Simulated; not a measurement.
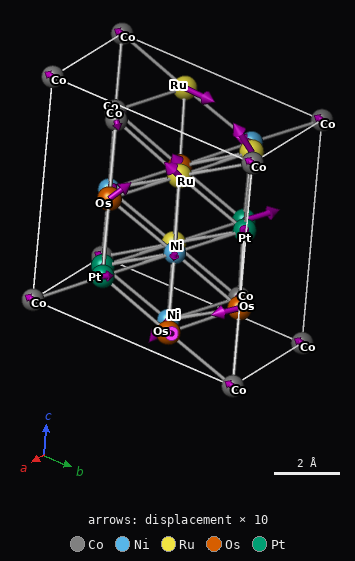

This is a relaxation of solid CoNiOsRuPt (a generated structure, set up in P1) (coarse preliminary run). The starting structure is drawn; purple arrows show the displacements (the part carried along by the change of the cell is left out), 10 times their true length.

Style: ball-and-stick. Shown: the cell of the calculation, slightly off an axis.

Case: elements placed on the fcc lattice with unlike neighbours.

Theory: DFT r2SCAN, scalar-relativistic, plane waves, PAW.

Input
```yaml
crystal:
  lattice:
    - [-5.61308589, 3.74205726, 1.87102863]
    - [5.61308589, 3.74205726, -1.87102863]
    - [-1.87102863, -3.74205726, -5.61308589]
  atoms:
    - { symbol: Co, position: [0.1515225844, 0.0494443172, 0.7026352518], spin: 3.0 }
    - { symbol: Co, position: [0.6034848922, 0.2003626063, 0.8063884472], spin: 3.0 }
    - { symbol: Co, position: [0.3982528521, 0.8029897601, 0.2032406334], spin: 3.0 }
    - { symbol: Co, position: [0.9996794581, 0.0012241081, 0.9993634873], spin: 3.0 }
    - { symbol: Ni, position: [0.1032849898, 0.7046804068, 0.805048798], spin: 2.0 }
    - { symbol: Ni, position: [0.2965250858, 0.098755894, 0.396356849], spin: 2.0 }
    - { symbol: Ni, position: [0.7998109771, 0.6011674455, 0.4031896539], spin: 2.0 }
    - { symbol: Ni, position: [0.5036512387, 0.5052220237, 0.0080933636], spin: 2.0 }
    - { symbol: Ru, position: [0.0445407352, 0.3413509318, 0.8972118105] }
    - { symbol: Ru, position: [0.5442361835, 0.8476938107, 0.9031568359] }
    - { symbol: Ru, position: [0.6475343667, 0.5437193525, 0.6963147001] }
    - { symbol: Ru, position: [0.3512283882, 0.4513202198, 0.3021344187] }
    - { symbol: Os, position: [0.1986807065, 0.3991552921, 0.5966198853] }
    - { symbol: Os, position: [0.7506314214, 0.2477006927, 0.5000056738] }
    - { symbol: Os, position: [0.8519277701, 0.9537435646, 0.3029757561] }
    - { symbol: Os, position: [0.9588520375, 0.6545825631, 0.0971516545] }
    - { symbol: Pt, position: [0.2516306727, 0.7480399338, 0.500668026] }
    - { symbol: Pt, position: [0.7043825596, 0.8986463622, 0.6010085836] }
    - { symbol: Pt, position: [0.4525627466, 0.1508742737, 0.1039133021] }
    - { symbol: Pt, position: [0.9019794386, 0.2962760134, 0.1998817477] }
  symmetry: { detect: false }
basis:
  ecutwfc: 500
kpoints:
  mp_grid: { grid: [3, 3, 2], shift: [0.0, 0.0, 0.5] }
hamiltonian:
  xc: r2scan
scf:
  occupations: { method: gaussian, width: 0.1 }
  lower_state_search: "off"
output:
  forces: true
  stress: true
  eigenvalues: true
  populations: true
magnetization:
  spin_polarized: true
relax:
  adjacent_minimum: "off"
  f_tol: 0.04
  max_steps: 50
  cell: { stress_tol: 0.3 }
```

Command:
```bash
dft run input.yaml --threads 4 --pin off --max-ram 9216MiB --backend cpu --events-out ev --progress --plain --runs-dir out
```

Q: What did the optimiser do to the structure, and how much energy did it gain?

A: Over 4 accepted moves (5 points after the start) the energy falls by 40.7 meV per atom. Largest force component: 1.7 eV/Å at the start, 0.012 eV/Å at the end. Pressure: 0.10 GPa at the start and 0.00 GPa at the end. The SCF was repeated once at an unchanged geometry on a basis and grid sized afresh for the cell, which shifted the energy by less than 0.05 meV per atom at most. Pt17 moves most relative to the cell: 0.13 Å roughly along [0 3 2]. Largest moves by element: Pt 0.13 Å, Ru 0.13 Å, Os 0.10 Å, Ni 0.09 Å, Co 0.05 Å. The drawn cell changes as follows: a 7.001 → 6.978 Å (−0.3 %), b 7.001 → 6.986 Å (−0.2 %), c 7.001 → 7.012 Å (+0.2 %), β 106.6° → 106.3°, γ 115.4° → 115.7°; the volume changes by −0.4 %. Among the contacts that change: Os14–Os15 2.613 → 2.783 Å, Ni5–Ru9 2.692 → 2.537 Å, Os15–Os16 2.694 → 2.543 Å, Os14–Pt19 2.629 → 2.776 Å. The space group stays P1 (No. 1). The run took 6.4 min on 4 threads of AMD EPYC 9R45 96-Core Processor (Zen 5), with other jobs on the host, peak memory 2.9 GiB.

Limits of the set-up: the k-point mesh is coarse for a cell with partly filled bands.
